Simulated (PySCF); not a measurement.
# One shape, several levels: C3H9As (trimethylarsine)

We compute a comparison of 6 runs (HF/3-21G, HF/def2-SVP, B3LYP/6-31G*, B3LYP/cc-pVDZ, PBE0/def2-SVP, MP2/6-31G**) of C3H9As (trimethylarsine). Input form: a Python script.

Program for the calculation: PySCF 2.14.0.

### 1 The structure to begin with

C3H9As has 13 atoms, charge 0, and is taken as a singlet. SMILES: `C[As](C)C`. The shape is that of a PBE0-D4/def2-TZVP optimisation.

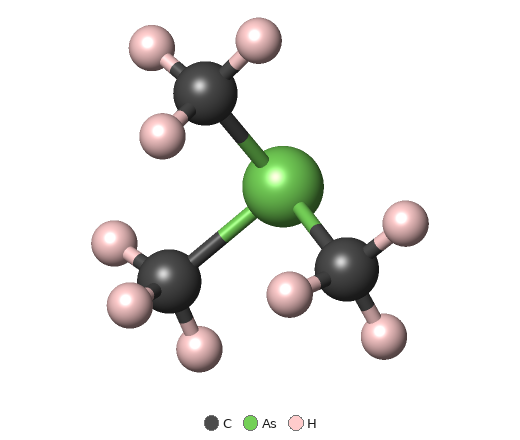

The structure, seen from a chosen angle (carbon dark grey, arsenic green, hydrogen pink).

### 2 Energy and forces at HF/3-21G (run 1)

Contents of job.py:

```python
# C[As](C)C
import pyscf.grad
from pyscf import gto

mol = gto.Mole()
mol.atom = [
    ('C', (-0.578820, 1.430200, -0.712790)),
    ('As', (0.598620, -0.138390, -0.831370)),
    ('C', (1.408560, 0.036190, 0.950320)),
    ('C', (-0.748800, -1.485090, -0.349960)),
    ('H', (0.022340, 2.338700, -0.772010)),
    ('H', (-1.142220, 1.430610, 0.222580)),
    ('H', (-1.274840, 1.424070, -1.552920)),
    ('H', (0.645290, 0.175720, 1.718620)),
    ('H', (1.985860, -0.862000, 1.174550)),
    ('H', (2.087030, 0.890550, 0.956780)),
    ('H', (-0.256340, -2.442970, -0.176020)),
    ('H', (-1.450900, -1.605410, -1.176320)),
    ('H', (-1.295780, -1.192150, 0.548560)),
]
mol.max_memory = 1860
mol.basis = '3-21g'
mol.verbose = 3
mol.build()

mf = mol.RHF()
mf.conv_tol = 1e-10
mf.kernel()
if not mf.converged:
    mf = mf.newton().run(mf.mo_coeff, mf.mo_occ)

energy = mf.e_tot
print('E = %.10f Eh' % energy)
grad = mf.Gradients().kernel()
dip = mf.dip_moment()
pop, q = mf.mulliken_pop()
```

Started as:

```
$ OMP_NUM_THREADS=1 python job.py
```

The log of the run:

```text
converged SCF energy = -2341.6385901454
[... 9 lines left out ...]
Dipole moment(X, Y, Z, Debye): -0.50190,  0.11600,  0.69697
[... 81 lines left out ...]
charge of   12H =      0.21288
```

Wall time 9.6 s (1 thread of Intel Xeon at 2.50GHz (Skylake/Cascade Lake), shared host); peak memory 0.14 GiB.

### 3 Energy and forces at HF/def2-SVP (run 2)

Contents of run.py:

```python
from pyscf import gto

system = gto.Mole()
system.atom = '''
C   -0.578820   1.430200  -0.712790
As   0.598620  -0.138390  -0.831370
C    1.408560   0.036190   0.950320
C   -0.748800  -1.485090  -0.349960
H    0.022340   2.338700  -0.772010
H   -1.142220   1.430610   0.222580
H   -1.274840   1.424070  -1.552920
H    0.645290   0.175720   1.718620
H    1.985860  -0.862000   1.174550
H    2.087030   0.890550   0.956780
H   -0.256340  -2.442970  -0.176020
H   -1.450900  -1.605410  -1.176320
H   -1.295780  -1.192150   0.548560
'''
system.basis = 'def2-svp'
system.max_memory = 1860
system.verbose = 4
system.build()

mf = system.RHF()
mf.conv_tol = 1e-10
mf.kernel()
if not mf.converged:
    mf = mf.newton().run(mf.mo_coeff, mf.mo_occ)

etot = mf.e_tot
print(f'total energy: {etot:.8f} hartree')
grad = mf.nuc_grad_method().kernel()
dip = mf.dip_moment()
pop, q = mf.mulliken_pop()
```

Started as:

```
$ OMP_NUM_THREADS=1 python run.py
```

The log of the run:

```text
PySCF version 2.14.0

[... 67 lines left out ...]
converged SCF energy = -2352.67760580649
total energy: -2352.67760581 hartree
[... 11 lines left out ...]
Dipole moment(X, Y, Z, Debye): -0.61457,  0.14205,  0.85345
[... 133 lines left out ...]
charge of   12H =      0.05154
```

Run time: 45 s. Hardware: 1 thread of Intel Xeon at 2.50GHz (Skylake/Cascade Lake), shared host; peak memory 0.31 GiB.

Runs 3 to 5 aren't shown in full; the table further down has their settings and results.

### 4 Energy and forces at MP2/6-31G(d,p) (spherical functions) (run 6)

Contents of run.py:

```python
from pyscf import gto, mp

molecule = gto.M(
    atom=[
    ('C', (-0.578820, 1.430200, -0.712790)),
    ('As', (0.598620, -0.138390, -0.831370)),
    ('C', (1.408560, 0.036190, 0.950320)),
    ('C', (-0.748800, -1.485090, -0.349960)),
    ('H', (0.022340, 2.338700, -0.772010)),
    ('H', (-1.142220, 1.430610, 0.222580)),
    ('H', (-1.274840, 1.424070, -1.552920)),
    ('H', (0.645290, 0.175720, 1.718620)),
    ('H', (1.985860, -0.862000, 1.174550)),
    ('H', (2.087030, 0.890550, 0.956780)),
    ('H', (-0.256340, -2.442970, -0.176020)),
    ('H', (-1.450900, -1.605410, -1.176320)),
    ('H', (-1.295780, -1.192150, 0.548560)),
],
    spin=0,
    charge=0,
    verbose=4,
    basis='6-31g**',
    max_memory=1860,
)

calc0 = molecule.RHF()
calc0.conv_tol = 1e-10
calc0.kernel()
if not calc0.converged:
    calc0 = calc0.newton().run(calc0.mo_coeff, calc0.mo_occ)

pt = mp.MP2(calc0, frozen=12).run()
e_tot = pt.e_tot
print('E(%s) = %.9f' % ('MP2', e_tot))
grad = pt.nuc_grad_method().kernel()
calc0.analyze()
```

Started as:

```
$ OMP_NUM_THREADS=1 python run.py
```

The log of the run:

```text
PySCF version 2.14.0

[... 102 lines left out ...]
MO #9   energy= -8.01797190221393  occ= 2
[... 21 lines left out ...]
MO #31  energy= 0.175346744893335  occ= 0
[... 21 lines left out ...]
MO #53  energy= 0.867381837922896  occ= 0
[... 21 lines left out ...]
MO #75  energy= 1.73047217596034   occ= 0
[... 21 lines left out ...]
MO #97  energy= 2.95294442715415   occ= 0
[... 21 lines left out ...]
MO #119 energy= 4.58094615599123   occ= 0
[... 135 lines left out ...]
Dipole moment(X, Y, Z, Debye): -0.71108,  0.16437,  0.98747
```

Wall time 1.8 min (1 thread of Intel Xeon at 2.50GHz (Skylake/Cascade Lake), shared host); peak memory 1.8 GiB.

### 5 All runs side by side

```csv
run,level,Cartesian functions,integration grid,energy (Eh),dipole moment (D) of the reference,HOMO energy (eV),LUMO energy (eV),wall time
1,HF/3-21G,no,–,-2341.638590,0.87,-8.78,5.35,9.6 s
2,HF/def2-SVP,no,–,-2352.677606,1.06,-8.90,4.57,45 s
3,B3LYP/6-31G* (Cartesian functions),yes,5,-2355.371708,1.22,-6.08,1.40,100 s
4,B3LYP/cc-pVDZ,no,5,-2355.626415,0.90,-6.17,1.35,1.9 min
5,PBE0/def2-SVP,no,5,-2354.827832,1.04,-6.42,1.57,1.7 min
6,MP2/6-31G** (spherical functions),no,–,-2353.463418,1.23,-8.82,4.77,1.8 min
```

### 6 Outcome

```
                                           quantity           value
                                run 6: total energy  -2353.46342 Eh
        run 6: dipole moment (Hartree–Fock density)          1.23 D
         run 6: HOMO energy (Hartree–Fock orbitals)        -8.82 eV
         run 6: LUMO energy (Hartree–Fock orbitals)         4.77 eV
       run 6: HOMO–LUMO gap (Hartree–Fock orbitals)        13.59 eV
run 6: correlation energy (12 core orbitals frozen)      -707.4 mEh
                    run 6: largest force on an atom      0.123 eV/Å
```

What this shows: Over runs 1, 2, 3, 4, 5 the dipole moment (its size) runs from 0.87 D (HF/3-21G) to 1.22 D (B3LYP/6-31G*). The two ends differ in method and basis. Over runs 1, 2, 3, 4, 5 the HOMO–LUMO gap runs from 7.48 eV (B3LYP/6-31G*) to 14.13 eV (HF/3-21G). Totals of different functionals can't be ranked against each other. All runs together took 8 min, the longest 1.9 min.
